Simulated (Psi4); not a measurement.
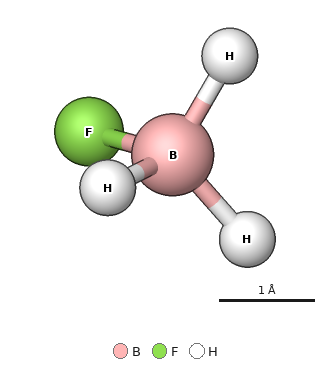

The structure as given in the input (ball-and-stick view, seen at a tilt).

# BH3F (charge −1): single-point calculation

The run: single-point calculation of BH3F, charge −1, SMILES [BH3-]F. Method and program: TPSSh/cc-pVDZ, RKS (Psi4 1.11).

The geometry comes from this level: GFN2-xTB.

## Input file (calc.in)
```
memory 1600 mb

molecule {
  -1 1
  B     -0.035750     0.029280    -0.033890
  F      0.855550    -0.717910     0.826970
  H     -1.067340     0.264210     0.588100
  H     -0.274560    -0.651290    -1.027540
  H      0.522090     1.075700    -0.353640
  symmetry c1
}

set puream true
set e_convergence 1e-09
set d_convergence 1e-08
set scf_type pk
set dft_radial_points 99
set dft_spherical_points 590

energy_value, wavefunction = energy("tpssh/cc-pVDZ", return_wfn=True)
print_variables()
```

Hardware: 1 thread of Intel Xeon @ 2.50GHz (Skylake/Cascade Lake), 64 GiB of memory available, shared host.

Command:
```bash
psi4 calc.in calc.out -n 1
```

## Output
```
Psi4 1.11 release

   => Loading Basis Set <=

    Name: CC-PVDZ
    Role: ORBITAL
    Keyword: BASIS

         ---------------------------------------------------------
                                   SCF
                              RKS Reference
                        1 Threads,   1525 MiB Core
         ---------------------------------------------------------

  ==> Geometry <==

    Molecular point group: c1
    Full point group: C1

    Geometry (in Angstrom), charge = -1, multiplicity = 1:

       Center              X                  Y                   Z               Mass
    ------------   -----------------  -----------------  -----------------  -----------------
         B           -0.490904023325     0.411427452703    -0.474041294479    11.009305360000
         F            0.400395976675    -0.335762547297     0.386818705521    18.998403162730
         H           -1.522494023325     0.646357452703     0.147948705521     1.007825032230
         H           -0.729714023325    -0.269142547297    -1.467691294479     1.007825032230
         H            0.066935976675     1.457847452703    -0.793791294479     1.007825032230

  Running in c1 symmetry.

  Rotational constants: A =      4.10643  B =      0.79115  C =      0.79101 [cm^-1]
  Rotational constants: A = 123107.79525  B =  23717.96873  C =  23713.88664 [MHz]
  Nuclear repulsion =   30.284623548232830

  Charge       = -1
  Multiplicity = 1
  Electrons    = 18
  Nalpha       = 9
  Nbeta        = 9

  ==> Algorithm <==

  SCF Algorithm Type is PK.
  DIIS enabled.
  MOM disabled.
  Fractional occupation disabled.
  Guess Type is SAD.
  Energy threshold   = 1.00e-09
  Density threshold  = 1.00e-08
  Integral threshold = 1.00e-12

  ==> Primary Basis <==

  Basis Set: CC-PVDZ
    Blend: CC-PVDZ
    Number of shells: 21
    Number of basis functions: 43
    Number of Cartesian functions: 45
    Spherical Harmonics?: true
    Max angular momentum: 2

  ==> DFT Potential <==

   => LibXC <=

    Version 7.1.2

   => Composite Functional: TPSSH <=

    TPSSh Hyb-GGA Exchange-Correlation Functional

    Deriv               =              1
    GGA                 =           TRUE
    Meta                =           TRUE

    Exchange Hybrid     =           TRUE
    MP2 Hybrid          =          FALSE

   => Exchange Functionals <=

    0.9000   Tao, Perdew, Staroverov & Scuseria

   => Exact (HF) Exchange <=

    0.1000               HF

   => Correlation Functionals <=

    1.0000   Tao, Perdew, Staroverov & Scuseria

   => LibXC Density Thresholds  <==

    XC_HYB_MGGA_XC_TPSSH:  1.00E-15

   => Molecular Quadrature <=

    Radial Scheme          =       TREUTLER
    Pruning Scheme         =           NONE
    Nuclear Scheme         =       TREUTLER

    Blocking Scheme        =         OCTREE
    BS radius alpha        =              1
    Pruning alpha          =              1
    Radial Points          =             99
    Spherical Points       =            590
    Total Points           =         280710
    Total Blocks           =           2087
    Max Points             =            256
    Max Functions          =             43
    Weights Tolerance      =       1.00E-15

  ==> Integral Setup <==

  Using in-core PK algorithm.
   Calculation information:
      Number of atoms:                   5
      Number of AO shells:              21
      Number of primitives:             59
      Number of atomic orbitals:        45
      Number of basis functions:        43

      Integral cutoff                 1.00e-12
      Number of threads:                 1

  Performing in-core PK
  Using 895862 doubles for integral storage.
  We computed 26796 shell quartets total.
  Whereas there are 26796 unique shell quartets.

  ==> DiskJK: Disk-Based J/K Matrices <==

    J tasked:                  Yes
    K tasked:                  Yes
    wK tasked:                  No
    Memory [MiB]:              292
    Schwarz Cutoff:          1E-12

  Cached 100.0% of DFT collocation blocks in 0.832 [GiB].

  Minimum eigenvalue in the overlap matrix is 1.2177699633E-02.
  Reciprocal condition number of the overlap matrix is 2.8552264872E-03.
    Using symmetric orthogonalization.

  ==> Pre-Iterations <==

  SCF Guess: Superposition of Atomic Densities via on-the-fly atomic UHF (no occupation information).

   -------------------------
    Irrep   Nso     Nmo
   -------------------------
     A         43      43
   -------------------------
    Total      43      43
   -------------------------

  ==> Iterations <==

                        Total Energy        Delta E     RMS |[F,P]|

   @RKS iter SAD:  -125.95073026055394   -1.25951e+02   0.00000e+00
   @RKS iter   1:  -126.39058577976729   -4.39856e-01   1.18594e-02 DIIS/ADIIS
   @RKS iter   2:  -126.40003979808844   -9.45402e-03   1.31282e-02 DIIS/ADIIS
   @RKS iter   3:  -126.54846806616153   -1.48428e-01   2.45774e-03 DIIS/ADIIS
   @RKS iter   4:  -126.55289254993775   -4.42448e-03   2.19100e-04 DIIS/ADIIS
   @RKS iter   5:  -126.55292501217218   -3.24622e-05   3.20286e-05 DIIS
   @RKS iter   6:  -126.55292589756792   -8.85396e-07   4.14684e-06 DIIS
   @RKS iter   7:  -126.55292591833302   -2.07651e-08   5.80403e-07 DIIS
   @RKS iter   8:  -126.55292591861371   -2.80693e-10   3.11384e-08 DIIS
   @RKS iter   9:  -126.55292591861462   -9.09495e-13   4.46610e-09 DIIS
  Energy and wave function converged.

  ==> Post-Iterations <==

   Electrons on quadrature grid:
      Ntotal   =   17.9999999926 ; deviation = -7.410e-09

    Orbital Energies [Eh]
    ---------------------

    Doubly Occupied:

       1A    -24.291959     2A     -6.431183     3A     -0.843002
       4A     -0.240007     5A     -0.123403     6A     -0.119993
       7A     -0.119877     8A     -0.007624     9A     -0.007398

    Virtual:

      10A      0.318205    11A      0.377768    12A      0.387999
      13A      0.388307    14A      0.500493    15A      0.500665
      16A      0.666694    17A      0.725033    18A      0.822669
      19A      0.823241    20A      0.965097    21A      0.965331
      22A      0.968395    23A      1.253994    24A      1.489761
      25A      1.490238    26A      1.580722    27A      1.580882
      28A      1.626632    29A      1.676596    30A      1.851089
      31A      1.852012    32A      1.986730    33A      2.260771
      34A      2.261404    35A      2.428982    36A      2.452291
      37A      2.453477    38A      2.600519    39A      3.905390
      40A      3.905456    41A      4.065305    42A      4.065711
      43A      4.202783

    Final Occupation by Irrep:
              A
    DOCC [     9 ]
    NA   [     9 ]
    NB   [     9 ]

  @RKS Final Energy:  -126.55292591861462

   => Energetics <=

    Nuclear Repulsion Energy =             30.2846235482328296
    One-Electron Energy =                -239.4378980040727356
    Two-Electron Energy =                  97.0142238127680230
    DFT Exchange-Correlation Energy =     -14.4138752755427522
    Empirical Dispersion Energy =           0.0000000000000000
    VV10 Nonlocal Energy =                  0.0000000000000000
    Total Energy =                       -126.5529259186146191

Computation Completed

Properties will be evaluated at   0.000000,   0.000000,   0.000000 [a0]

Properties computed using the SCF density matrix

 Multipole Moments:

 ------------------------------------------------------------------------------------
     Multipole            Electronic (a.u.)      Nuclear  (a.u.)        Total (a.u.)
 ------------------------------------------------------------------------------------

 L = 1.  Multiply by 2.5417464519 to convert [e a0] to [Debye]
 Dipole X            :          2.5952641           -1.9581879            0.6370762
 Dipole Y            :         -2.1807296            1.6446980           -0.5360316
 Dipole Z            :          2.5116208           -1.8942086            0.6174123
 Magnitude           :                                                    1.0365297

 ------------------------------------------------------------------------------------

	total time  =         18 seconds =       0.30 minutes

  Variable Map:
  ----------------------------------------------------------------------------
  "CURRENT ENERGY"              =>    -126.552925918615
  "CURRENT REFERENCE ENERGY"    =>    -126.552925918615
  "DD SOLVATION ENERGY"         =>       0.000000000000
  "DFT FUNCTIONAL TOTAL ENERGY" =>    -126.552925918615
  "DFT TOTAL ENERGY"            =>    -126.552925918615
  "DFT VV10 ENERGY"             =>       0.000000000000
  "DFT XC ENERGY"               =>     -14.413875275543
  "GRID ELECTRONS ALPHA"        =>       8.999999996295
  "GRID ELECTRONS BETA"         =>       8.999999996295
  "GRID ELECTRONS TOTAL"        =>      17.999999992590
  "NUCLEAR REPULSION ENERGY"    =>      30.284623548233
  "ONE-ELECTRON ENERGY"         =>    -239.437898004073
  "PCM POLARIZATION ENERGY"     =>       0.000000000000
  "PE ENERGY"                   =>       0.000000000000
  "SCF ITERATION ENERGY"        =>    -126.552925918615
  "SCF ITERATIONS"              =>       9.000000000000
  "SCF TOTAL ENERGY"            =>    -126.552925918615
  "TWO-ELECTRON ENERGY"         =>      97.014223812768
  "XC GRID RADIAL POINTS"       =>      99.000000000000
  "XC GRID SPHERICAL POINTS"    =>     590.000000000000
  "XC GRID TOTAL POINTS"        =>  280710.000000000000

  Array Variable Map:
  ----------------------------------------------------------------------------
  "CURRENT DIPOLE"              =>       0.637076210413 ... 0.617412254655 1 by 3
  "SCF DIPOLE"                  =>       0.637076210413 ... 0.617412254655 1 by 3
  "SCF TOTAL ENERGIES"          =>    -125.950730260554 ... -126.552925918615 1 by 10

    Psi4 run time: 0:00:17.49
```

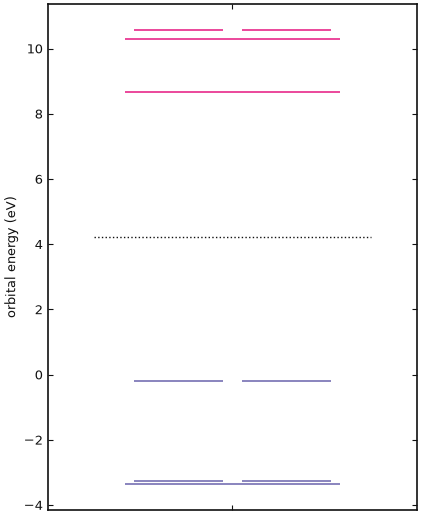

Orbital energies near the frontier; the dotted line parts filled from empty levels, and levels within 0.02 eV of each other stand side by side. Highest filled −0.20 eV, lowest empty 8.66 eV, 8.86 eV apart.

## Summary

| quantity | value |
| --- | --- |
| outcome | converged |
| total energy | −126.552926 hartree |
| basis functions | 43 |
| HOMO | −0.20 eV |
| LUMO | 8.66 eV |
| wall time | 20 s |
| peak memory | 1.1 GiB |
